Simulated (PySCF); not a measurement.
## GeHOF: energy and gradient calculation

- system: GeHOF
- method: HF/STO-3G, RHF (PySCF 2.14.0)

The geometry comes from this level: PBE0-D4/def2-TZVP. Figures and captions count atoms from 1; the log counts them from 0 in places.

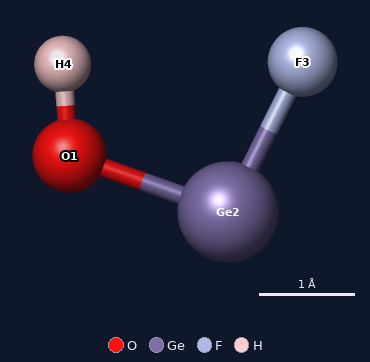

The structure (ball-and-stick view, seen on its broad side; atoms are numbered from 1 in the order of the input). Sticks mark near contacts.

### Input file (calc.py)
```python
# [OH][Ge][F]
from pyscf import gto, scf

molecule = gto.M(
    atom='start.xyz',
    max_memory=1860,
    verbose=4,
    basis='sto-3g',
)

mf = scf.RHF(molecule)
mf.conv_tol = 1e-10
mf.kernel()
if not mf.converged:
    mf = mf.newton().run(mf.mo_coeff, mf.mo_occ)

e_tot = mf.e_tot
print('E(%s) = %.9f' % ('HF', e_tot))
grad = mf.nuc_grad_method().kernel()
mf.analyze()
```

### File start.xyz
```
4

O     -0.819700     0.539200    -0.381100
Ge    -0.389900    -0.693000     0.815800
F      1.336900    -0.758800     0.447800
H     -0.071800     0.852400    -0.902700
```

Command:
```bash
OMP_NUM_THREADS=1 python calc.py
```

### Output
```
PySCF version 2.14.0

[INPUT] num. atoms = 4
[INPUT] num. electrons = 50
[INPUT] charge = 0
[INPUT] spin (= nelec alpha-beta = 2S) = 0
[INPUT] symmetry False subgroup None
[INPUT] Mole.unit = angstrom
[INPUT] Symbol           X                Y                Z      unit          X                Y                Z       unit  Magmom
[INPUT]  1 O     -0.819700000000   0.539200000000  -0.381100000000 AA   -1.549008504306   1.018940326365  -0.720174626072 Bohr   0.0
[INPUT]  2 Ge    -0.389900000000  -0.693000000000   0.815800000000 AA   -0.736804215968  -1.309580204324   1.541638572420 Bohr   0.0
[INPUT]  3 F      1.336900000000  -0.758800000000   0.447800000000 AA    2.526374855931  -1.433924183320   0.846219358580 Bohr   0.0
[INPUT]  4 H     -0.071800000000   0.852400000000  -0.902700000000 AA   -0.135682335744   1.610802548579  -1.705855772645 Bohr   0.0

nuclear repulsion = 190.671197344184
number of shells = 15
number of NR pGTOs = 87
number of NR cGTOs = 29
basis = sto-3g
ecp = {}

******** <class 'pyscf.scf.hf.RHF'> ********
method = RHF
initial guess = minao
damping factor = 0
level_shift factor = 0
DIIS = <class 'pyscf.scf.diis.CDIIS'>
diis_start_cycle = 1
diis_space = 8
diis_damp = 0
SCF conv_tol = 1e-10
SCF conv_tol_grad = None
SCF max_cycles = 50
direct_scf = True
direct_scf_tol = 1e-13
Set gradient conv threshold to 1e-05
Initial guess from minao.
init E= -2221.33818658133
  HOMO = -0.535841724634299  LUMO = -0.231537742407026  gap/eV = 8.28053
cycle= 1 E= -2224.12055138838  delta_E= -2.78  |g|= 0.455  |ddm|= 2.38
  HOMO = -0.231456280338831  LUMO = 0.207439859107103  gap/eV = 11.94297
cycle= 2 E= -2224.19897516005  delta_E= -0.0784  |g|= 0.133  |ddm|= 0.849
  HOMO = -0.251789727546154  LUMO = 0.208146017183379  gap/eV = 12.51549
cycle= 3 E= -2224.20697837903  delta_E= -0.008  |g|= 0.0408  |ddm|= 0.233
  HOMO = -0.261040166221569  LUMO = 0.201899152067266  gap/eV = 12.59722
cycle= 4 E= -2224.20788405113  delta_E= -0.000906  |g|= 0.0106  |ddm|= 0.0824
  HOMO = -0.261871895480622  LUMO = 0.200122770716431  gap/eV = 12.57152
cycle= 5 E= -2224.2079845917  delta_E= -0.000101  |g|= 0.00424  |ddm|= 0.0288
  HOMO = -0.261668192422113  LUMO = 0.200310644535909  gap/eV = 12.57108
cycle= 6 E= -2224.20800365795  delta_E= -1.91e-05  |g|= 0.00131  |ddm|= 0.0134
  HOMO = -0.261478483859276  LUMO = 0.200410542623705  gap/eV = 12.56864
cycle= 7 E= -2224.20800578684  delta_E= -2.13e-06  |g|= 0.000138  |ddm|= 0.00559
  HOMO = -0.261464054486469  LUMO = 0.200410968119055  gap/eV = 12.56826
cycle= 8 E= -2224.20800580707  delta_E= -2.02e-08  |g|= 2.85e-05  |ddm|= 0.000491
  HOMO = -0.26146362698537  LUMO = 0.200411128287527  gap/eV = 12.56825
cycle= 9 E= -2224.20800580793  delta_E= -8.54e-10  |g|= 6.98e-06  |ddm|= 9.75e-05
  HOMO = -0.261463152469456  LUMO = 0.200411112958944  gap/eV = 12.56824
cycle= 10 E= -2224.20800580798  delta_E= -4.91e-11  |g|= 1.82e-06  |ddm|= 2.31e-05
  HOMO = -0.261463199885737  LUMO = 0.200411072053622  gap/eV = 12.56824
```

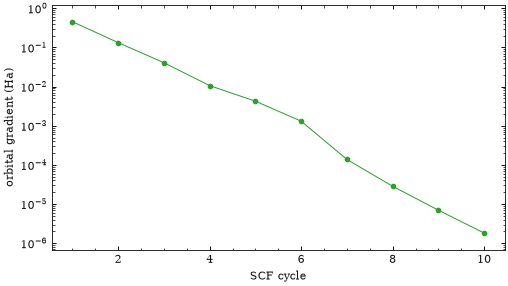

Convergence of the self-consistent field: orbital gradient against the SCF cycle. The residual falls at every step.

```
Extra cycle  E= -2224.20800580797  delta_E= 2.27e-12  |g|= 9.41e-07  |ddm|= 3.58e-06
converged SCF energy = -2224.20800580797
E(HF) = -2224.208005808

******** <class 'pyscf.grad.rhf.Gradients'> for <class 'pyscf.scf.hf.RHF'> ********
unit = Eh/Bohr
--------------- RHF gradients ---------------
         x                y                z
0 O     0.0044864483     0.0459467228    -0.0498311559
1 Ge    -0.0373253016    -0.0294296568     0.0406492066
2 F     0.0582697002    -0.0089477766    -0.0052874595
3 H    -0.0254308469    -0.0075692894     0.0144694088
----------------------------------------------
**** SCF Summaries ****
Total Energy =                       -2224.208005807973223
Nuclear Repulsion Energy =             190.671197344183639
One-electron Energy =                -3506.157520644550004
Two-electron Energy =                 1091.278317492392716
Two-electron Coulomb Energy =         1189.109811777544792
DFT Exchange-Correlation Energy =      -97.831494285152075
HOMO-LUMO gap [eV] =                    12.568239106448356
**** MO energy ****
MO #1   energy= -400.509367804024  occ= 2
MO #2   energy= -50.3559162641431  occ= 2
MO #3   energy= -45.4198018421985  occ= 2
MO #4   energy= -45.4185238571211  occ= 2
MO #5   energy= -45.417773269456   occ= 2
MO #6   energy= -25.7988556003589  occ= 2
MO #7   energy= -20.1852757956596  occ= 2
MO #8   energy= -6.45848745639597  occ= 2
MO #9   energy= -4.50093887357486  occ= 2
MO #10  energy= -4.49681780293175  occ= 2
MO #11  energy= -4.49308410952535  occ= 2
MO #12  energy= -1.40156466003947  occ= 2
MO #13  energy= -1.23136853472027  occ= 2
MO #14  energy= -0.643825382384571 occ= 2
MO #15  energy= -0.638388194458084 occ= 2
MO #16  energy= -0.633579284204474 occ= 2
MO #17  energy= -0.63334189621531  occ= 2
MO #18  energy= -0.629172489493035 occ= 2
MO #19  energy= -0.591168434019489 occ= 2
MO #20  energy= -0.501799578959414 occ= 2
MO #21  energy= -0.436429211359919 occ= 2
MO #22  energy= -0.422829209668296 occ= 2
MO #23  energy= -0.36035851468361  occ= 2
MO #24  energy= -0.360310767817756 occ= 2
MO #25  energy= -0.261463199885737 occ= 2
MO #26  energy= 0.200411072053622  occ= 0
MO #27  energy= 0.414227317592313  occ= 0
MO #28  energy= 0.496838702743043  occ= 0
MO #29  energy= 0.716316731781012  occ= 0
 ** Mulliken pop on meta-lowdin orthogonal AOs  **
 ** Mulliken pop  **
pop of  0 O 1s            1.99991
pop of  0 O 2s            1.70821
pop of  0 O 2px           1.50725
pop of  0 O 2py           1.61811
pop of  0 O 2pz           1.51179
pop of  1 Ge 1s           2.00000
pop of  1 Ge 2s           1.99998
pop of  1 Ge 3s           2.00000
pop of  1 Ge 4s           1.74172
pop of  1 Ge 2px          2.00000
pop of  1 Ge 2py          2.00000
pop of  1 Ge 2pz          2.00000
pop of  1 Ge 3px          1.99905
pop of  1 Ge 3py          1.99901
pop of  1 Ge 3pz          1.99907
pop of  1 Ge 4px          0.64207
pop of  1 Ge 4py          0.51762
pop of  1 Ge 4pz          0.61685
pop of  1 Ge 3dxy         1.99873
pop of  1 Ge 3dyz         1.98903
pop of  1 Ge 3dz^2        1.99724
pop of  1 Ge 3dxz         1.99761
pop of  1 Ge 3dx2-y2      1.99120
pop of  2 F 1s            1.99997
pop of  2 F 2s            1.91163
pop of  2 F 2px           1.53679
pop of  2 F 2py           1.92248
pop of  2 F 2pz           1.90739
pop of  3 H 1s            0.88733
 ** Mulliken atomic charges  **
charge of    0O =     -0.34526
charge of    1Ge =      0.51087
charge of    2F =     -0.27827
charge of    3H =      0.11267
Dipole moment(X, Y, Z, Debye):  0.35783, -0.03644, -0.05223
```

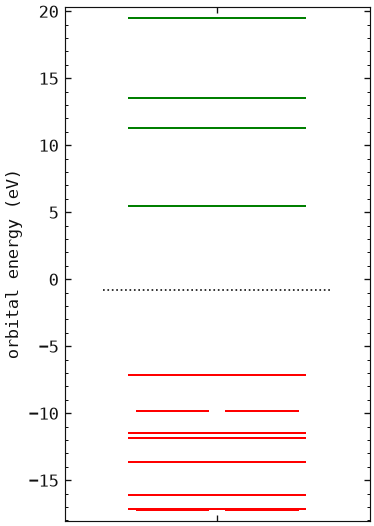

Orbital energies near the frontier; the dotted line parts filled from empty levels, and levels within 0.02 eV of each other stand side by side. Highest filled −7.11 eV, lowest empty 5.45 eV, 12.56 eV apart.

### Summary

- outcome: converged
- total energy: −2224.208006 hartree
- basis functions: 29
- largest force: 3.493 eV/Å
- HOMO: −7.11 eV
- LUMO: 5.45 eV
- dipole moment: 0.36 D
- hardware: 1 thread of Arm Neoverse V1, 24 GiB of memory available, shared host
- wall time: 1.3 s
- peak memory: 0.12 GiB
